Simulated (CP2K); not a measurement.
**C2H6AlCl (dimethylaluminum chloride): PBE/TZV2P-MOLOPT-PBE-GTH (core potential)**

Aim: the energy change on altering one bond length of C2H6AlCl (dimethylaluminum chloride) at PBE/TZV2P-MOLOPT-PBE-GTH (core potential), from 2 runs. 

The results are computed with CP2K 2026.2.

## 1. The molecule

C2H6AlCl has 10 atoms, charge 0, and is taken as a singlet. SMILES: `[CH3][Al]([CH3])[Cl]`. The shape is that of a PBE0-D4/def2-TZVP optimisation.

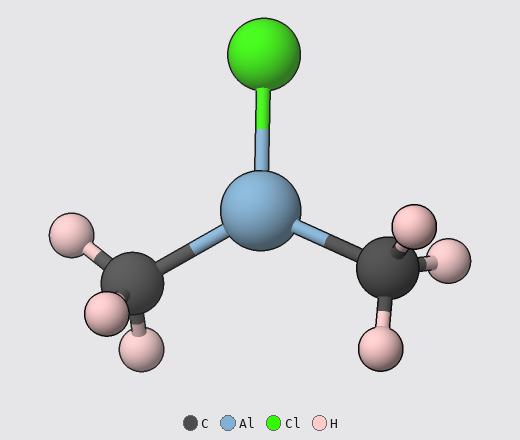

The structure, seen from a chosen angle (carbon dark grey, aluminium light blue, chlorine green, hydrogen pink).

## 2. The energy at PBE/TZV2P-MOLOPT-PBE-GTH (core potential)

The input, job.inp:

```
&GLOBAL
 PROJECT_NAME job
 RUN_TYPE ENERGY
 PRINT_LEVEL MEDIUM
&END

&FORCE_EVAL
 METHOD Quickstep
 &DFT
  BASIS_SET_FILE_NAME BASIS_MOLOPT_UZH
  POTENTIAL_FILE_NAME POTENTIAL_UZH
  CHARGE 0
  MULTIPLICITY 1
  &QS
   METHOD GPW
   EPS_DEFAULT 1.0E-10
  &END
  &MGRID
   CUTOFF 400
   REL_CUTOFF 50
   NGRIDS 4
  &END
  &POISSON
   PERIODIC NONE
   POISSON_SOLVER MULTIPOLE
  &END
  &SCF
   SCF_GUESS ATOMIC
   EPS_SCF 1.0E-06
   MAX_SCF 30
   &OT ON
    MINIMIZER DIIS
    PRECONDITIONER FULL_SINGLE_INVERSE
   &END
   &OUTER_SCF
    EPS_SCF 1.0E-06
    MAX_SCF 10
   &END
  &END
  &XC
   &XC_FUNCTIONAL PBE
   &END
  &END
  &PRINT
   &MOMENTS
    PERIODIC F
    REFERENCE COM
    MAX_MOMENT 1
   &END
   &MO_CUBES
    NLUMO 5
    NHOMO -1
    WRITE_CUBE F
   &END
   &HIRSHFELD OFF
   &END
  &END
 &END
 &SUBSYS
  &CELL
   ABC [angstrom] 9.7 11 10.9
   PERIODIC NONE
  &END
  &COORD
   C      4.109550     6.886600     4.420300
   Al     4.374950     5.081800     5.087100
   C      5.369450     4.596200     6.683000
   Cl     3.514950     3.490200     3.994100
   H      3.505850     6.912200     3.511200
   H      3.617050     7.509800     5.174100
   H      5.071050     7.364000     4.203500
   H      4.729650     4.057200     7.388800
   H      5.785950     5.465100     7.198300
   H      6.194150     3.920900     6.434700
  &END
  &KIND C
   BASIS_SET TZV2P-MOLOPT-PBE-GTH-q4
   POTENTIAL GTH-PBE-q4
  &END
  &KIND Al
   BASIS_SET TZV2P-MOLOPT-PBE-GTH-q3
   POTENTIAL GTH-PBE-q3
  &END
  &KIND Cl
   BASIS_SET TZV2P-MOLOPT-PBE-GTH-q7
   POTENTIAL GTH-PBE-q7
  &END
  &KIND H
   BASIS_SET TZV2P-MOLOPT-PBE-GTH-q1
   POTENTIAL GTH-PBE-q1
  &END
 &END
&END
```

On the command line:

```console
$ OMP_NUM_THREADS=1 cp2k.psmp -i job.inp -o job.out
```

Standard output:

```text
CP2K| version string:                                       CP2K version 2026.2
[...]
 GLOBAL| Method name                                                        CP2K
[...]
 GLOBAL| Run type                                                         ENERGY
[...]
 DFT| Spin restricted Kohn-Sham (RKS) calculation                            RKS
 DFT| Multiplicity                                                             1
[...]
 DFT| Charge                                                                   0
[...]
 FUNCTIONAL| PBE:
 QS| Method:                                                                 GPW
[...]
 QS| Density cutoff [a.u.]:                                                200.0
[...]
 QS| Relative density cutoff [a.u.]:                                        25.0
[...]
                             - Atoms:                                         10
[...]
                             - Spherical basis functions:                    200
[...]
 Number of electrons:                                                         24
[...]
     1 OT DIIS     0.80E-01    1.3     0.12816375       -27.7455139122 -2.77E+01
[...]
    18 OT DIIS     0.80E-01    1.4     0.00000084       -32.0471106449 -6.09E-10
  *** SCF run converged in    18 steps ***
[...]
  Overlap energy of the core charge distribution:               0.00000173793900
  Self energy of the core charge distribution:                -74.44470244299733
  Core Hamiltonian energy:                                     20.27351127287781
  Hartree energy:                                              31.47794788203718
  Exchange-correlation energy:                                 -9.35386909472243
  Total energy:                                               -32.04711064486576
[...]
                     Mulliken Population Analysis
 #  Atom  Element  Kind  Atomic population                           Net charge
       1     C        1          4.145302                             -0.145302
       2     Al       2          2.271380                              0.728620
       3     C        1          4.143846                             -0.143846
       4     Cl       3          7.394717                             -0.394717
       5     H        4          0.991580                              0.008420
       6     H        4          1.014605                             -0.014605
       7     H        4          1.015004                             -0.015004
       8     H        4          1.008265                             -0.008265
       9     H        4          1.007541                             -0.007541
      10     H        4          1.007758                             -0.007758
 # Total charge                             24.000000                 -0.000000
[...]
  Dipole moment [Debye]
    X=  0.8780412E+00 Y=  0.1598926E+01 Z=  0.1096085E+01  Total=      2.1281269
[...]
 HOMO - LUMO gap [eV] :    5.226443
 ENERGY| Total FORCE_EVAL ( QS ) energy [hartree]            -32.047110644865761
[...]
```

Wall time 71 s (1 thread of Arm Neoverse V2, shared host); peak memory 0.88 GiB.

## 3. The distorted shape at the same level

The input, calc.inp:

```
&GLOBAL
    PROJECT_NAME calc
    RUN_TYPE ENERGY
    PRINT_LEVEL MEDIUM
&END

&FORCE_EVAL
    METHOD QS
    &DFT
        BASIS_SET_FILE_NAME BASIS_MOLOPT_UZH
        POTENTIAL_FILE_NAME POTENTIAL_UZH
        CHARGE 0
        MULTIPLICITY 1
        # Quickstep
        &QS
            METHOD GPW
            EPS_DEFAULT 1.0E-10
        &END
        &MGRID
            CUTOFF 400
            REL_CUTOFF 50
            NGRIDS 4
        &END
        &POISSON
            PERIODIC NONE
            POISSON_SOLVER MULTIPOLE
        &END
        # self-consistent field
        &SCF
            SCF_GUESS ATOMIC
            EPS_SCF 1.0E-06
            MAX_SCF 50
            &OT ON
                MINIMIZER DIIS
                PRECONDITIONER FULL_ALL
            &END
            &OUTER_SCF
                EPS_SCF 1.0E-06
                MAX_SCF 5
            &END
        &END
        &XC
            &XC_FUNCTIONAL PBE
            &END
        &END
        &PRINT
            &MOMENTS
                PERIODIC F
                REFERENCE COM
                MAX_MOMENT 1
            &END
            &MO_CUBES
                NLUMO 1
                NHOMO -1
                WRITE_CUBE F
            &END
            &HIRSHFELD OFF
            &END
        &END
    &END
    &SUBSYS
        &CELL
            ABC [angstrom] 9.9 11.5 10.9
            PERIODIC NONE
        &END
        &COORD
            C     -0.259709     1.835664    -0.661311
            Al     0.005691     0.030864     0.005489
            C      1.000191    -0.454736     1.601389
            Cl    -1.112300    -2.038200    -1.415400
            H     -0.863409     1.861264    -1.570411
            H     -0.752209     2.458864     0.092489
            H      0.701791     2.313064    -0.878111
            H      0.360391    -0.993736     2.307189
            H      1.416691     0.414164     2.116689
            H      1.824891    -1.130036     1.353089
        &END
        &TOPOLOGY
            &CENTER_COORDINATES
            &END
        &END
        &KIND C
            BASIS_SET TZV2P-MOLOPT-PBE-GTH-q4
            POTENTIAL GTH-PBE-q4
        &END
        &KIND Al
            BASIS_SET TZV2P-MOLOPT-PBE-GTH-q3
            POTENTIAL GTH-PBE-q3
        &END
        &KIND Cl
            BASIS_SET TZV2P-MOLOPT-PBE-GTH-q7
            POTENTIAL GTH-PBE-q7
        &END
        &KIND H
            BASIS_SET TZV2P-MOLOPT-PBE-GTH-q1
            POTENTIAL GTH-PBE-q1
        &END
    &END
&END
```

On the command line:

```console
$ OMP_NUM_THREADS=1 cp2k.psmp calc.inp > calc.out
```

Standard output, cut to the lines that bear on the results:

```text
CP2K| version string:                                       CP2K version 2026.2
[...]
 GLOBAL| Method name                                                        CP2K
[...]
 GLOBAL| Run type                                                         ENERGY
[...]
 DFT| Spin restricted Kohn-Sham (RKS) calculation                            RKS
 DFT| Multiplicity                                                             1
[...]
 DFT| Charge                                                                   0
[...]
 FUNCTIONAL| PBE:
 QS| Method:                                                                 GPW
[...]
 QS| Density cutoff [a.u.]:                                                200.0
[...]
 QS| Relative density cutoff [a.u.]:                                        25.0
[...]
                             - Atoms:                                         10
[...]
                             - Spherical basis functions:                    200
[...]
 Number of electrons:                                                         24
[...]
     1 OT DIIS     0.15E+00    1.4     0.15950804       -28.6287759099 -2.86E+01
[...]
     4 OT DIIS     0.15E+00    1.5     0.00000017       -32.0011356940 -9.82E-10
  *** SCF run converged in     4 steps ***
[...]
  Overlap energy of the core charge distribution:               0.00000173765598
  Self energy of the core charge distribution:                -74.44470244299733
  Core Hamiltonian energy:                                     20.04807360593555
  Hartree energy:                                              31.66049798009202
  Exchange-correlation energy:                                 -9.26500657463747
  Total energy:                                               -32.00113569395124
[...]
                     Mulliken Population Analysis
 #  Atom  Element  Kind  Atomic population                           Net charge
       1     C        1          4.113010                             -0.113010
       2     Al       2          2.266967                              0.733033
       3     C        1          4.111090                             -0.111090
       4     Cl       3          7.516796                             -0.516796
[...]
  Dipole moment [Debye]
    X=  0.2212442E+01 Y=  0.4045785E+01 Z=  0.2786130E+01  Total=      5.3875595
[...]
 HOMO - LUMO gap [eV] :    3.962485
 ENERGY| Total FORCE_EVAL ( QS ) energy [hartree]            -32.001135693951241
[...]
```

Wall time 83 s (1 thread of Arm Neoverse V2, shared host); peak memory 0.93 GiB.

## 4. Results

At PBE/TZV2P-MOLOPT-PBE-GTH (core potential):

| quantity | value |
| --- | --- |
| first shape: total energy | -32.04711 Eh |
| first shape: dipole moment | 2.13 D |
| first shape: HOMO energy | -6.59 eV |
| first shape: LUMO energy | -1.36 eV |
| first shape: HOMO–LUMO gap | 5.23 eV |
| distorted shape: total energy | -32.00114 Eh |
| distorted shape: dipole moment | 5.39 D |
| distorted shape: HOMO energy | -6.16 eV |
| distorted shape: LUMO energy | -2.20 eV |
| distorted shape: HOMO–LUMO gap | 3.96 eV |
| energy change with the Al2–Cl4 bond stretched from 2.114 to 2.748 Å | 1.251 eV |

With the Al2–Cl4 bond stretched from 2.114 to 2.748 Å the energy rises by 1.25 eV (29 kcal/mol). The first shape isn't relaxed at this level, so the change isn't measured from a minimum.
